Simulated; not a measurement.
**Simulated STM of WGe2N4, 2 layers, AA'**

Wanted: filled- and empty-state images of WGe2N4, 2 layers, AA'.

Method: plane-wave DFT, PBE-D3(BJ), built-in PAW, in the first sound run; inputs show where later runs differ.

**1. The starting structure**

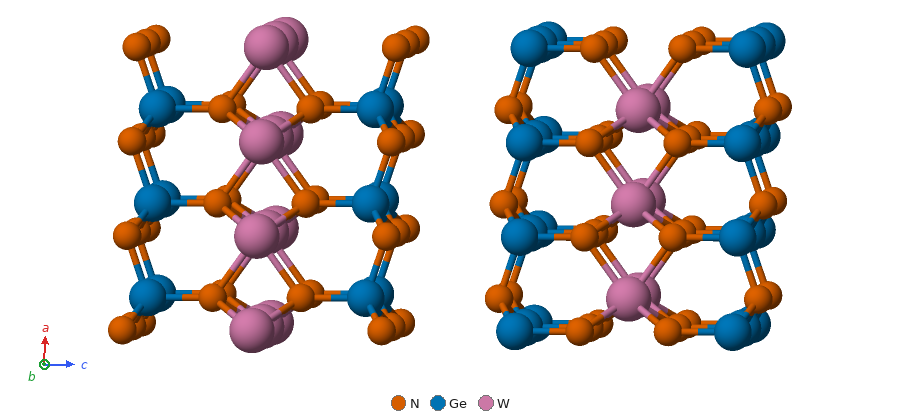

The cell as given, from the side, with the c axis across the page (nitrogen orange, germanium blue, tungsten pink). 3×2×1 cells are drawn. Bonds to atoms that aren't drawn are left out. Some periodic images of atoms are drawn too.

The cell holds 14 atoms: 8 N, 4 Ge and 2 W. Its edges and angles: a = 3.020 Å, b = 3.020 Å, c = 66.829 Å, α = 90.0°, β = 90.0°, γ = 120.0°. Vacuum lies along c.

Coordinates:

```xyz
14
Lattice="3.0200 0.0000 0.0000 -1.5100 2.6154 0.0000 0.0000 0.0000 66.8291" Properties=species:S:1:pos:R:3
N     0.0000    0.0000   24.4500
Ge    0.0000    1.7436   25.0378
N     0.0000    1.7436   26.8778
W     0.0000    0.0000   28.1323
N     0.0000    1.7436   29.3868
Ge    0.0000    1.7436   31.2268
N     0.0000    0.0000   31.8145
N     0.0000    1.7436   35.0145
Ge    0.0000    0.0000   35.6023
N     0.0000    0.0000   37.4423
W     0.0000    1.7436   38.6968
N     0.0000    0.0000   39.9513
Ge    0.0000    0.0000   41.7913
N     0.0000    1.7436   42.3791
```

**2. Relaxation**

The starting cell is a guess, so the in-plane lattice and the atoms are relaxed first, with the slab cut off from its images along the normal.

input.yaml reads:

```yaml
crystal:
  lattice:
    - [3.02, 0.0, 0.0]
    - [-1.51, 2.6153967194, 0.0]
    - [0.0, 0.0, 66.8290571678]
  atoms:
    - { symbol: "N", position: [0.0, 0.0, 0.36585882] }
    - { symbol: Ge, position: [0.3333333333, 0.6666666667, 0.3746538585] }
    - { symbol: "N", position: [0.3333333333, 0.6666666667, 0.4021867922] }
    - { symbol: W, position: [0.0, 0.0, 0.4209585693] }
    - { symbol: "N", position: [0.3333333333, 0.6666666667, 0.4397303464] }
    - { symbol: Ge, position: [0.3333333333, 0.6666666667, 0.4672632801] }
    - { symbol: "N", position: [0.0, 0.0, 0.4760583185] }
    - { symbol: "N", position: [0.3333333333, 0.6666666667, 0.5239416815] }
    - { symbol: Ge, position: [0.0, 0.0, 0.5327367199] }
    - { symbol: "N", position: [0.0, 0.0, 0.5602696536] }
    - { symbol: W, position: [0.3333333333, 0.6666666667, 0.5790414307] }
    - { symbol: "N", position: [0.0, 0.0, 0.5978132078] }
    - { symbol: Ge, position: [0.0, 0.0, 0.6253461415] }
    - { symbol: "N", position: [0.3333333333, 0.6666666667, 0.63414118] }
  periodic: [true, true, false]
kpoints:
  mp_grid: { grid: [11, 11, 1] }
hamiltonian:
  xc: pbe
  dispersion: d3bj
scf:
  occupations: { method: fermi_dirac, width: 0.05 }
  convergence: { dr2_threshold: 1.0e-09 }
relax:
  f_tol: 0.015
  max_steps: 90
  cell: {}
output:
  write_potential: true
  write_density: true
  volumetric_format: npy
```

Started as:

```sh
$ dft run input.yaml --threads 4 --pin off --max-ram 6144MiB --backend cpu --events-out ev --progress --plain --runs-dir out
```

Numbers of over 12 decimals in the logs are rounded to 6 here.

What it wrote:

```text
Warning: relax.cell: scf.convergence.dr2_threshold = 1e-9 eV is looser than the 1.79479762232e-10 eV advised for a relaxation that steers and ends on the stress (1e-10 eV for each atom of the cell: 14, times the square of relax.cell.stress_2d_tol = 0.05 N/m over 27.9 Å (the atoms' height at the walk's start and 5 Å past either face), 1.790e-2 GPa, over a crystal's default 0.05). What an SCF threshold leaves in a stress goes as its square root, and in the free energy as the threshold itself, and one threshold admits the most on a small cell: [figures from the program's tests cut] Set scf.convergence.dr2_threshold to 1.79479762232e-10 eV or tighter. [rest of the remark cut]
Engine: dft, aarch64-unknown-linux-gnu
Pseudopotentials: kind: paw
Pseudopotential: N, paw, valence charge 5, recommended cutoff 420 eV (normal), N.paw
Pseudopotential: Ge, paw, valence charge 14, recommended cutoff 420 eV (normal), Ge.paw
Pseudopotential: W, paw, valence charge 14, recommended cutoff 420 eV (normal), W.paw
Functional definition: PBE
  parameter kappa = 0.804
  parameter beta = 0.066725
  exchange = pbe_x(kappa = kappa, mu = beta*pi^2/3)
  correlation = pbe_c(beta = beta)
Crystal: 14 atoms, lattice volume = 527.849 Å³
Basis set: ecut = 420 eV, 10135 PW (Γ), exchange–correlation on 48×48×900 points (8 copies of the dense FFT grid, shifted against one another)
Bands: 76, of which v1, the nominal top of the filled ones, is band 62 counted from 1 (61 counted from 0)
Symmetry: 12 space group operations
Space group: P-3m1 (ITA 164), of the structure as read, at distance tolerance 8.1e-5 Å
k-points: 16 of 121
Non-local potential: N, projectors of the file, l = 0: 2, l = 1: 2, l = 2: 1
Non-local potential: Ge, projectors of the file, l = 0: 2, l = 1: 2, l = 2: 3, l = 3: 1
Non-local potential: W, projectors of the file, l = 0: 3, l = 1: 2, l = 2: 2, l = 3: 1
PAW form: soft (Blöchl's): semilocal exchange-correlation on the pseudo side does not see the compensation charge
PAW one-centre angular grid: N, 110 points (default); XC on 64 Gauss nodes
PAW one-centre angular grid: Ge, 590 points (default); XC on 64 Gauss nodes
PAW one-centre angular grid: W, 590 points (default); XC on 64 Gauss nodes
Initial density: superposition of atomic densities (neutral atoms: chi_scale 0, normalization atom), corrected by the library's trained network
Initial wavefunctions: pseudopotential atomic-orbital guess
Functional: x = pbe(κ = 0.804, μ = 0.219515), c = pbe(β = 0.066725)
SCF iter   1: F=—  HF=-41027.827836 eV  |F-HF|=—  |Δ(HF+E_count)|=         —  Δρ=3.03e-3  dr2=5.78e-2  ethr=1.77e-3  ⟨swp⟩=12.3  Hψ=7572  notcnv=0  defer=22
preconditioner: auto → Resta (q_TF=auto, 2.143 Å⁻¹)  ε∞=1.9  [insulator: Δε(μ)=1.825 eV  Ē_g=18.098 eV  σ=0.050 eV  W_gap=1.00  n_scr=44 (ndim 8)  ℏωp=16.8 eV  f_vac=0.687  D(μ)=0.00/eV (n_scr^D=0)  ε∞_Penn≈1.9  vacuum switching on, ρ_ref=2.4e-2 e/Å³]
SCF iter   2: F=—  HF=-41027.835682 eV  |F-HF|=—  |Δ(HF+E_count)|=   7.85e-3  Δρ=2.22e-3  dr2=5.14e-2  ethr=4.66e-5  ⟨swp⟩=4.1  Hψ=3569  notcnv=0  defer=106
SCF iter   3: F=—  HF=-41027.831120 eV  |F-HF|=—  |Δ(HF+E_count)|=   4.56e-3  Δρ=1.26e-3  dr2=8.60e-3  ethr=4.15e-5  ⟨swp⟩=2.8  Hψ=1781  notcnv=0  defer=106
SCF iter   4: F=—  HF=-41027.832521 eV  |F-HF|=—  |Δ(HF+E_count)|=   1.40e-3  Δρ=6.65e-4  dr2=3.17e-3  ethr=6.94e-6  ⟨swp⟩=3.1  Hψ=2161  notcnv=0  defer=106
SCF iter   5: F=—  HF=-41027.832672 eV  |F-HF|=—  |Δ(HF+E_count)|=   1.52e-4  Δρ=1.50e-4  dr2=6.05e-5  ethr=2.56e-6  ⟨swp⟩=3.1  Hψ=1916  notcnv=0  defer=106
SCF iter   6: F=—  HF=-41027.832767 eV  |F-HF|=—  |Δ(HF+E_count)|=   9.46e-5  Δρ=6.57e-5  dr2=1.19e-5  ethr=4.88e-8  ⟨swp⟩=3.4  Hψ=2775  notcnv=0  defer=106
SCF iter   7: F=—  HF=-41027.832776 eV  |F-HF|=—  |Δ(HF+E_count)|=   8.92e-6  Δρ=2.95e-5  dr2=3.87e-6  ethr=9.63e-9  ⟨swp⟩=3.2  Hψ=2437  notcnv=0  defer=106
SCF iter   8: F=—  HF=-41027.832875 eV  |F-HF|=—  |Δ(HF+E_count)|=   9.94e-5  Δρ=1.22e-5  dr2=7.59e-7  ethr=3.12e-9  ⟨swp⟩=3.4  Hψ=2321  notcnv=0  defer=106
SCF iter   9: F=—  HF=-41027.832876 eV  |F-HF|=—  |Δ(HF+E_count)|=   2.05e-7  Δρ=3.48e-6  dr2=4.48e-8  ethr=6.12e-10  ⟨swp⟩=3.2  Hψ=2251  notcnv=0  defer=106
SCF iter  10: F=—  HF=-41027.832876 eV  |F-HF|=—  |Δ(HF+E_count)|=   1.13e-7  Δρ=1.02e-6  dr2=3.56e-9  ethr=3.61e-11  ⟨swp⟩=3.1  Hψ=2741  notcnv=0  defer=106
SCF iter  11: F=—  HF=-41027.832876 eV  |F-HF|=—  |Δ(HF+E_count)|=   1.76e-8  Δρ=4.65e-7  dr2=1.20e-9  ethr=1.00e-12  ⟨swp⟩=14.1  Hψ=10811  notcnv=0
SCF iter  12: F=-41027.832876 eV  HF=-41027.832876 eV  |F-HF|=4.73e-10  |Δ(HF+E_count)|=   1.30e-9  Δρ=2.30e-7  dr2=3.13e-10  ethr=1.00e-12  ⟨swp⟩=12.5  Hψ=8976  notcnv=0
SCF 1 converged in 12 iterations: F = -41027.832876 eV  dr2 = 3.13e-10
  greatest PAW one-centre occupation: 1.000 electrons in one spin orbital (limit 2), on the W atom at site 10 (counted from 0), in its partial waves of l = 0
relax step   1: F+E_penalty+E_count = -41027.83287576 eV  Δ(F+E_penalty+E_count) = +0.000e0 eV  max|allowed force component| = 1.574e0 eV/Å  Δτ_max = 0.0000 Å  P = -9.663 N/m  Ω = 527.849 Å³  fix = [c, alpha, beta]  reactions: c -0.000 N/m  (12 SCF iters, accepted)
Crystal: 14 atoms, lattice volume = 518.416 Å³
Basis set: ecut = 420 eV, 9835 PW (Γ), exchange–correlation on 48×48×900 points (8 copies of the dense FFT grid, shifted against one another)
Initial density: handed on by an earlier stage of this run
Initial wavefunctions: those handed on with the density
iter 1 solved again at ethr=8.78e-4 eV; its pass at ethr=3.10e-3 eV (dr2=1.09e0 eV) is discarded
SCF iter   1: F=—  HF=-41028.275316 eV  |F-HF|=—  |Δ(HF+E_count)|=         —  Δρ=1.99e-2  dr2=1.09e0  ethr=8.78e-4  ⟨swp⟩=3.9  Hψ=8286  notcnv=0  defer=24
preconditioner: auto → Resta (q_TF=auto, 2.150 Å⁻¹)  ε∞=1.9  [insulator: Δε(μ)=1.590 eV  Ē_g=18.269 eV  σ=0.050 eV  W_gap=1.00  n_scr=44 (ndim 8)  ℏωp=16.9 eV  f_vac=0.693  D(μ)=0.00/eV (n_scr^D=0)  ε∞_Penn≈1.9  vacuum switching on, ρ_ref=2.4e-2 e/Å³]
SCF iter   2: F=—  HF=-41028.053670 eV  |F-HF|=—  |Δ(HF+E_count)|=   2.22e-1  Δρ=9.78e-3  dr2=2.46e-1  ethr=8.78e-4  ⟨swp⟩=4.9  Hψ=2419  notcnv=0  defer=16
SCF iter   3: F=—  HF=-41028.094272 eV  |F-HF|=—  |Δ(HF+E_count)|=   4.06e-2  Δρ=5.59e-3  dr2=5.38e-1  ethr=1.98e-4  ⟨swp⟩=5.2  Hψ=3189  notcnv=0  defer=93
SCF iter   4: F=—  HF=-41028.035255 eV  |F-HF|=—  |Δ(HF+E_count)|=   5.90e-2  Δρ=1.63e-3  dr2=2.91e-2  ethr=1.98e-4  ⟨swp⟩=4.8  Hψ=2225  notcnv=0  defer=114
SCF iter   5: F=—  HF=-41028.032768 eV  |F-HF|=—  |Δ(HF+E_count)|=   2.49e-3  Δρ=8.91e-4  dr2=3.08e-3  ethr=2.35e-5  ⟨swp⟩=3.4  Hψ=2355  notcnv=0  defer=116
[...]
relax step   5: F+E_penalty+E_count = -41028.04837700 eV  Δ(F+E_penalty+E_count) = -8.120e-4 eV  max|allowed force component| = 6.968e-3 eV/Å  Δτ_max = 0.0092 Å  P = -0.014 N/m  Ω = 520.394 Å³  energy of the carried Pulay correction = +6.901e-3 eV  fix = [c, alpha, beta]  reactions: c -0.000 N/m  (10 SCF iters, accepted)
[...]
relax step   6: F+E_penalty+E_count = -41028.04178591 eV  Δ(F+E_penalty+E_count) = +6.591e-3 eV  max|allowed force component| = 6.695e-3 eV/Å  Δτ_max = 0.0000 Å  P = -0.164 N/m  Ω = 520.394 Å³  fix = [c, alpha, beta]  reactions: c -0.000 N/m  stress off target by 1.64e-1 N/m on what of the cell is left free  SCF on the basis re-selected at this cell (its energy is not comparable with the rows above)  (6 SCF iters)
[...]
relax step   7: F+E_penalty+E_count = -41028.04194791 eV  Δ(F+E_penalty+E_count) = -1.620e-4 eV  max|allowed force component| = 2.812e-3 eV/Å  Δτ_max = 0.0008 Å  P = -0.008 N/m  Ω = 520.242 Å³  energy of the carried Pulay correction = +1.422e-4 eV  fix = [c, alpha, beta]  reactions: c -0.000 N/m  (7 SCF iters, accepted)
iter 1 solved again at ethr=1.44e-7 eV; its pass at ethr=3.10e-3 eV (dr2=1.78e-4 eV) is discarded
SCF iter   1: F=—  HF=-41028.041651 eV  |F-HF|=—  |Δ(HF+E_count)|=         —  Δρ=1.54e-6  dr2=7.45e-9  ethr=1.44e-7  ⟨swp⟩=8.0  Hψ=14646  notcnv=0
eigensolver tolerance schedule: the retry pair's looser diagonalisation over-reported the residual by 23910.26 of it (diagonalisation noise at an unbounded share of the residual, at the tolerance the schedule requests for it); recorded, not acted on — ethr = c·dr2/N_el stays at c = 1.0e-1
SCF iter   2: F=—  HF=-41028.041832 eV  |F-HF|=—  |Δ(HF+E_count)|=   1.81e-4  Δρ=1.01e-6  dr2=1.14e-8  ethr=6.01e-12  ⟨swp⟩=7.8  Hψ=6037  notcnv=0
SCF iter   3: F=—  HF=-41028.041832 eV  |F-HF|=—  |Δ(HF+E_count)|=   2.15e-9  Δρ=6.18e-7  dr2=1.37e-9  ethr=6.01e-12  ⟨swp⟩=3.9  Hψ=2339  notcnv=0
SCF iter   4: F=—  HF=-41028.041832 eV  |F-HF|=—  |Δ(HF+E_count)|=  1.09e-10  Δρ=4.42e-7  dr2=1.04e-9  ethr=1.00e-12  ⟨swp⟩=21.2  Hψ=11826  notcnv=0
SCF iter   5: F=-41028.041832 eV  HF=-41028.041832 eV  |F-HF|=2.33e-9  |Δ(HF+E_count)|=  5.97e-10  Δρ=1.86e-7  dr2=1.88e-10  ethr=1.00e-12  ⟨swp⟩=11.8  Hψ=8747  notcnv=0
SCF 8 converged in 5 iterations: F = -41028.041832 eV  dr2 = 1.88e-10
relax step   8: F+E_penalty+E_count = -41028.04183182 eV  Δ(F+E_penalty+E_count) = +1.161e-4 eV  max|allowed force component| = 2.825e-3 eV/Å  Δτ_max = 0.0000 Å  P = -0.010 N/m  Ω = 520.242 Å³  fix = [c, alpha, beta]  reactions: c -0.000 N/m  stress off target by 1.01e-2 N/m on what of the cell is left free  SCF on the basis re-selected at this cell (its energy is not comparable with the rows above)  (5 SCF iters)
basis re-selected at this cell: Δ(F+E_penalty+E_count) = +1.161e-4 eV, ΔP = -0.002 N/m vs the last step (what re-selecting the basis moved, of the pressure what is left beyond the Pulay correction that the steps carried, after the strain that the cell walked since its last selection, with what the two solves' SCF thresholds leave and, on support functions, any second-order correction that the steps lacked; it is no m [...]
WARN: The output density's exchange-correlation potential varies sharply where the density is thin. Do not read a vacuum level from v_tot or v_xc, or from such a field of the output density. On a cell that repeats whose density bears no net charge and no dipole along the vacuum's axis use v_es (v_loc + v_h of the components); under efield.dipole_correction with no amplitude use v_es + v_field, which holds any externa [...]
SCF converged after 5 iterations
Free energy (F): -41028.041832 eV
Harris-Foulkes:  -41028.041832 eV  (|F-HF|=2.33e-9)
Internal energy: -41028.041832 eV  (E = F + TS)
E sigma→0 (E₀):  -41028.041832 eV
Entropy (-TS):   -0.000000 eV (-0.000 meV/atom)
Fermi energy:    -4.571198 eV
--- Per-component energies (eV) ---
  E_band       = -2974.782971
  E_kinetic    = 2398.186091
  E_local      = -1813291.549901  (includes V_loc(G=0)·N_el)
  E_nonlocal   = 2058.077715
  E_hartree    = 904444.845322
  E_xc         = -1316.849869
  E_vxc        = -1348.018288  (∫ρ·V_xc dr)
  E_paw        = -26238.557231  (= ΣΔE_a)
  E_vpaw       = -1681.162524  (= ΣTr[D̂ρ^β])
  E_aug_tail   = 0.001888  (compensation charges beyond the density's cutoff)
  E_ewald      = 890921.485250
  E_disp       = -3.681096  (pairwise vdW)
  E_smearing   = -0.000000  (= −TS)
  E_closure    = 0.000000  (closes the sum)
  Σ components = -41028.041832   (vs F -41028.041832, Δ=0.00e0)
--- Forces (eV/Å), atoms counted from 1 ---
  atom   1  N     -0.00000000    -0.00000000    -0.00259137
  atom   2  Ge     0.00000000     0.00000000     0.00218151
  atom   3  N     -0.00000000    -0.00000000     0.00153065
  atom   4  W     -0.00000000    -0.00000000    -0.00020287
  atom   5  N     -0.00000000    -0.00000000    -0.00123393
  atom   6  Ge     0.00000000     0.00000000     0.00278810
  atom   7  N     -0.00000000    -0.00000000    -0.00282476
  atom   8  N      0.00000000     0.00000000     0.00282476
  atom   9  Ge    -0.00000000    -0.00000000    -0.00278810
  atom  10  N      0.00000000     0.00000000     0.00123393
  atom  11  W      0.00000000     0.00000000     0.00020287
  atom  12  N      0.00000000     0.00000000    -0.00153065
  atom  13  Ge    -0.00000000    -0.00000000    -0.00218151
  atom  14  N      0.00000000     0.00000000     0.00259137
  max |Σ_I F_I| component: 1.02e-16 eV/Å
--- 2D stress c σ (N/m, compression-positive) ---
       -0.010070       0.000000      -0.000000
       -0.000000      -0.010070       0.000000
       -0.000000       0.000000      -0.000000
  P = ½ c Tr σ = -0.0101 N/m
--- Band table (eV; the first three rows and the last of 16) ---
  k-point 0: bands = [... 58 lower, -7.8195, -7.2475, -5.6313, -5.3930, -3.4680, -3.3976, -3.2653, -3.1552, ... 10 higher]
  k-point 1: bands = [... 58 lower, -7.5823, -7.2027, -5.5186, -5.4013, -3.4756, -3.3446, -3.1786, -3.0058, ... 10 higher]
  k-point 2: bands = [... 58 lower, -7.6324, -7.3539, -5.8944, -5.8915, -3.4137, -3.2464, -2.9291, -2.7738, ... 10 higher]
  k-point 15: bands = [... 58 lower, -7.5618, -7.5036, -6.0764, -6.0757, -3.7210, -3.7170, -1.8844, -1.8315, ... 10 higher]
  the weakly bound empty levels are not read free of the cell's end (no_gap_told)
--- Relaxed structure (6 steps of the walk, 6 accepted, 2 SCFs on fresh bases) ---
  F+E_penalty+E_count = -41028.04183182 eV   max|allowed force component| = 2.825e-3 eV/Å   (the final SCF, on the basis selected at the relaxed cell)
  cell:  # Å, volume = 520.2421 Å³
    - [2.998160, 0.0, 0]
    - [-1.499080, 2.596483, 0]
    - [0, 0, 66.8290571678]
  atoms:
    - { symbol: N, position: [1.4767142033719567e-17, -5.088522196306351e-17, 0.367803] }
    - { symbol: Ge, position: [0.333333, 0.666667, 0.377312] }
    - { symbol: N, position: [0.333333, 0.666667, 0.405402] }
    - { symbol: W, position: [1.7014831085021224e-17, -5.0885221963063566e-17, 0.423695] }
    - { symbol: N, position: [0.333333, 0.666667, 0.441984] }
    - { symbol: Ge, position: [0.333333, 0.666667, 0.470051] }
    - { symbol: N, position: [1.8803954321599095e-17, -5.0885221963063517e-17, 0.479425] }
    - { symbol: N, position: [0.333333, 0.666667, 0.520575] }
    - { symbol: Ge, position: [1.344743428498259e-18, -5.0885221963063245e-17, 0.529949] }
    - { symbol: N, position: [2.8594918604186958e-18, -5.088522196306321e-17, 0.558016] }
    - { symbol: W, position: [0.333333, 0.666667, 0.576305] }
    - { symbol: N, position: [1.3006367583199041e-19, -5.088522196306321e-17, 0.594598] }
    - { symbol: Ge, position: [1.7123033730754824e-18, -5.0885221963063264e-17, 0.622688] }
    - { symbol: N, position: [0.333333, 0.666667, 0.632197] }
```

It took 1.7 min on 4 threads of Arm Neoverse V2, shared host; peak memory 1.6 GiB.

The steps of the relaxation:

| step | energy less that of the first step (eV) | largest force component (eV/Å) | volume (Å³) |
| --- | --- | --- | --- |
| 1 | 0.0000 | 1.5742 | 527.85 |
| 2 | -0.2002 | 0.3224 | 518.42 |
| 3 | -0.2128 | 0.1111 | 519.24 |
| 4 | -0.2147 | 0.0204 | 520.92 |
| 5 | -0.2155 | 0.0070 | 520.39 |
| 6* | -0.2089 | 0.0067 | 520.39 |
| 7 | -0.2091 | 0.0028 | 520.24 |
| 8* | -0.2090 | 0.0028 | 520.24 |

Relaxation steps marked * repeat the geometry before them on a plane-wave basis chosen anew for their cell, so energy and pressure can jump there.

Forces are held to the 12 operations that the run works with; a distortion that breaks them can't arise in this run.

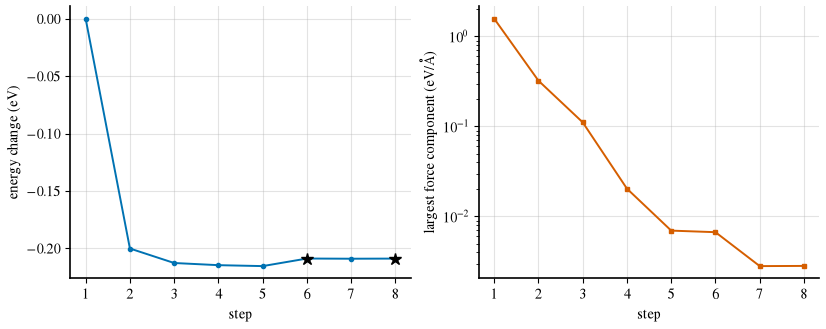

Energy and largest force along the relaxation. Stars mark steps on a basis chosen anew.

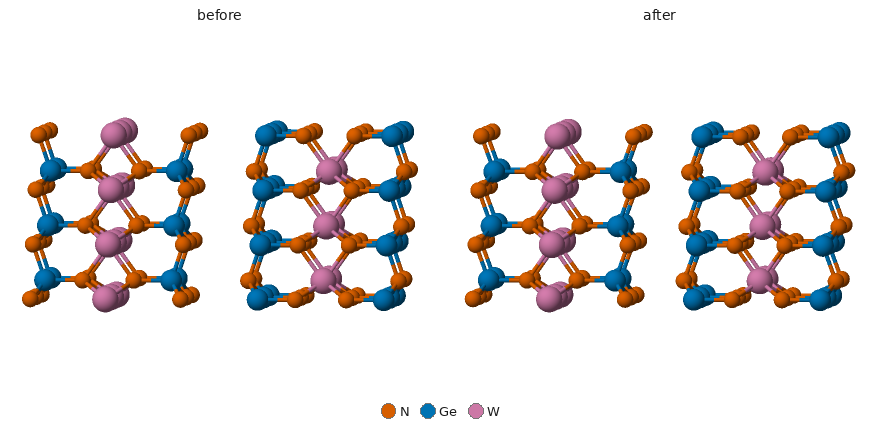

The structure before and after the relaxation, drawn at the same scale. Bonds to atoms that aren't drawn are left out.

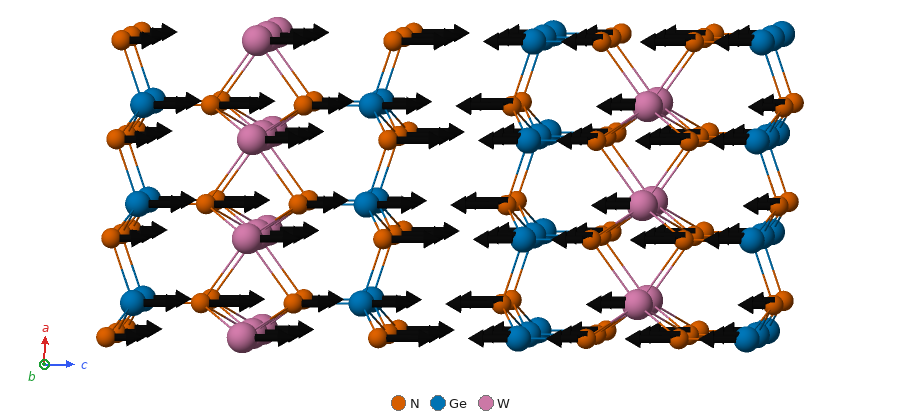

Displacements in the relaxation, exaggerated, measured against the changing cell; the longest in the cell stands for 0.23 Å. Bonds to atoms that aren't drawn are left out. 3×2×1 cells are drawn. Some periodic images of atoms are drawn too.

| cell as run | before | after | change |
| --- | --- | --- | --- |
| a (Å) | 3.020 | 2.998 | -0.7 % |
| b (Å) | 3.020 | 2.998 | -0.7 % |

The atoms that moved most (Å, along periodic axes as changes of fractional coordinates times the final cell, across vacuum about the mean position):

| atom | dx | dy | dz | length |
| --- | --- | --- | --- | --- |
| N8 | 0.000 | 0.000 | -0.225 | 0.225 |
| N7 | 0.000 | 0.000 | 0.225 | 0.225 |
| N3 | 0.000 | 0.000 | 0.215 | 0.215 |
| N12 | 0.000 | 0.000 | -0.215 | 0.215 |
| Ge6 | 0.000 | 0.000 | 0.186 | 0.186 |
| Ge9 | 0.000 | 0.000 | -0.186 | 0.186 |
| W11 | 0.000 | 0.000 | -0.183 | 0.183 |
| W4 | 0.000 | 0.000 | 0.183 | 0.183 |

Final coordinates:

```cif
data_structure
_symmetry_space_group_name_H-M 'P 1'
_symmetry_Int_Tables_number 1
_cell_length_a 2.9982
_cell_length_b 2.9982
_cell_length_c 66.8291
_cell_angle_alpha 90.000
_cell_angle_beta 90.000
_cell_angle_gamma 120.000
_cell_volume 520.24
loop_
_atom_site_label
_atom_site_type_symbol
_atom_site_fract_x
_atom_site_fract_y
_atom_site_fract_z
_atom_site_occupancy
N1 N 0.00000 0.00000 0.36780 1
Ge2 Ge 0.33333 0.66667 0.37731 1
N3 N 0.33333 0.66667 0.40540 1
W4 W 0.00000 0.00000 0.42370 1
N5 N 0.33333 0.66667 0.44198 1
Ge6 Ge 0.33333 0.66667 0.47005 1
N7 N 0.00000 0.00000 0.47943 1
N8 N 0.33333 0.66667 0.52057 1
Ge9 Ge 0.00000 0.00000 0.52995 1
N10 N 0.00000 0.00000 0.55802 1
W11 W 0.33333 0.66667 0.57630 1
N12 N 0.00000 0.00000 0.59460 1
Ge13 Ge 0.00000 0.00000 0.62269 1
N14 N 0.33333 0.66667 0.63220 1
```

The lattice constant a goes from 3.020 to 2.998 Å.

(Part 1 of 3 ends here.)

[Logs are printed without paths, hosts, clocks, repeated set-up lines and the standing remarks that a program may print on its own settings, such as how far it seeks lower states.]

[Hosts, paths, dates, database ids (printed as entryN), source tags and the programs' standing remarks are cut or masked in the printed files.]
